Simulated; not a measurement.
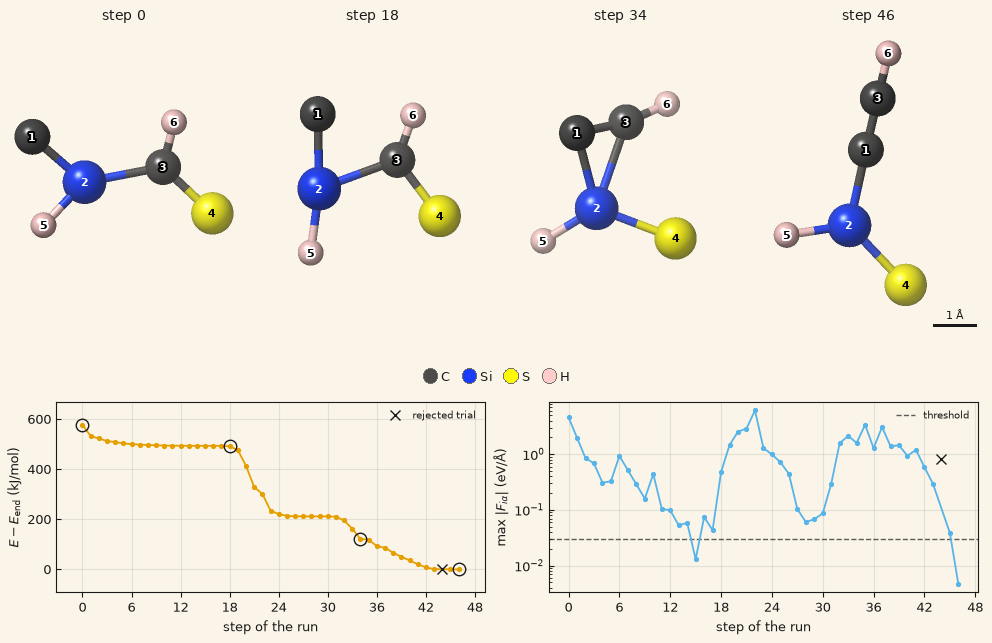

Frames of a relaxation of C2H2SSi, marked on the history of the run. Style: ball-and-stick. Shown face on.



Level of theory: RKS PBE-D4/def2-SVP. (force threshold 0.03 eV/Å; at most 250 steps)

What happens along the run?

C1 moves most after the best rigid fit: 2.11 Å. By element the largest moves are C 2.11 Å, S 2.05 Å, H 1.76 Å, Si 1.12 Å. Near-neighbour distances that change, for instance: C3–S4 1.609 → 4.470 Å, C1–C3 3.150 → 1.231 Å, Si2–C3 1.864 → 3.048 Å, Si2–S4 3.091 → 1.967 Å. New bonds form, among them: C1–C3 (3.15 → 1.23 Å), Si2–S4 (3.09 → 1.97 Å). Bonds break, among them: C3–S4 (1.61 → 4.47 Å), Si2–C3 (1.86 → 3.05 Å). Bond angles that change, for instance: C1–Si2–H5 84.8° → 109.1°. Over 45 accepted moves (46 points after the start) the energy falls by 576.9 kJ/mol. The largest force component goes from 4.6 to 0.0047 eV/Å. The line search rejected the trial step at point 44 of the run, counted from 0. The forces were under the threshold at step 15 (counted from 0), but the run went on from there. The run took 48 s on 2 threads of Arm Neoverse V2 (shared host). From step 0 to 18: C1 moves most (1.02 Å), energy −85.8 kJ/mol. From step 18 to 34: C3 moves most (1.01 Å), energy −369.8 kJ/mol. From step 34 to 46: H6 moves most (1.44 Å), energy −121.3 kJ/mol.

```json
{"step": "0", "E − E(0), kJ/mol": "0.00", "largest force component, eV/Å": "4.5793", "note": ""}
{"step": "1", "E − E(0), kJ/mol": "-44.88", "largest force component, eV/Å": "1.9719", "note": ""}
{"step": "2", "E − E(0), kJ/mol": "-54.33", "largest force component, eV/Å": "0.8544", "note": ""}
{"step": "3", "E − E(0), kJ/mol": "-64.66", "largest force component, eV/Å": "0.6831", "note": ""}
{"step": "4", "E − E(0), kJ/mol": "-68.58", "largest force component, eV/Å": "0.3082", "note": ""}
{"step": "5", "E − E(0), kJ/mol": "-74.25", "largest force component, eV/Å": "0.3266", "note": ""}
{"step": "6", "E − E(0), kJ/mol": "-76.71", "largest force component, eV/Å": "0.9318", "note": ""}
{"step": "7", "E − E(0), kJ/mol": "-78.96", "largest force component, eV/Å": "0.5178", "note": ""}
{"step": "8", "E − E(0), kJ/mol": "-80.12", "largest force component, eV/Å": "0.2875", "note": ""}
{"step": "9", "E − E(0), kJ/mol": "-81.58", "largest force component, eV/Å": "0.1596", "note": ""}
{"step": "10", "E − E(0), kJ/mol": "-82.61", "largest force component, eV/Å": "0.4411", "note": ""}
{"step": "12", "E − E(0), kJ/mol": "-83.22", "largest force component, eV/Å": "0.0983", "note": ""}
{"step": "14", "E − E(0), kJ/mol": "-83.55", "largest force component, eV/Å": "0.0587", "note": ""}
{"step": "16", "E − E(0), kJ/mol": "-83.73", "largest force component, eV/Å": "0.0742", "note": ""}
{"step": "18", "E − E(0), kJ/mol": "-85.81", "largest force component, eV/Å": "0.4786", "note": ""}
{"step": "19", "E − E(0), kJ/mol": "-100.54", "largest force component, eV/Å": "1.4615", "note": ""}
{"step": "21", "E − E(0), kJ/mol": "-248.37", "largest force component, eV/Å": "2.8836", "note": ""}
{"step": "23", "E − E(0), kJ/mol": "-342.35", "largest force component, eV/Å": "1.2888", "note": ""}
{"step": "25", "E − E(0), kJ/mol": "-363.11", "largest force component, eV/Å": "0.7178", "note": ""}
{"step": "27", "E − E(0), kJ/mol": "-365.47", "largest force component, eV/Å": "0.1037", "note": ""}
{"step": "29", "E − E(0), kJ/mol": "-365.57", "largest force component, eV/Å": "0.0680", "note": ""}
{"step": "31", "E − E(0), kJ/mol": "-366.71", "largest force component, eV/Å": "0.2943", "note": ""}
{"step": "33", "E − E(0), kJ/mol": "-414.89", "largest force component, eV/Å": "2.1291", "note": ""}
{"step": "35", "E − E(0), kJ/mol": "-458.43", "largest force component, eV/Å": "3.3735", "note": ""}
{"step": "37", "E − E(0), kJ/mol": "-490.60", "largest force component, eV/Å": "3.0780", "note": ""}
{"step": "38", "E − E(0), kJ/mol": "-510.58", "largest force component, eV/Å": "1.3907", "note": ""}
{"step": "40", "E − E(0), kJ/mol": "-541.16", "largest force component, eV/Å": "0.9327", "note": ""}
{"step": "42", "E − E(0), kJ/mol": "-569.13", "largest force component, eV/Å": "0.5850", "note": ""}
{"step": "44", "E − E(0), kJ/mol": "-575.34", "largest force component, eV/Å": "0.8259", "note": "rejected"}
{"step": "46", "E − E(0), kJ/mol": "-576.93", "largest force component, eV/Å": "0.0047", "note": ""}
```
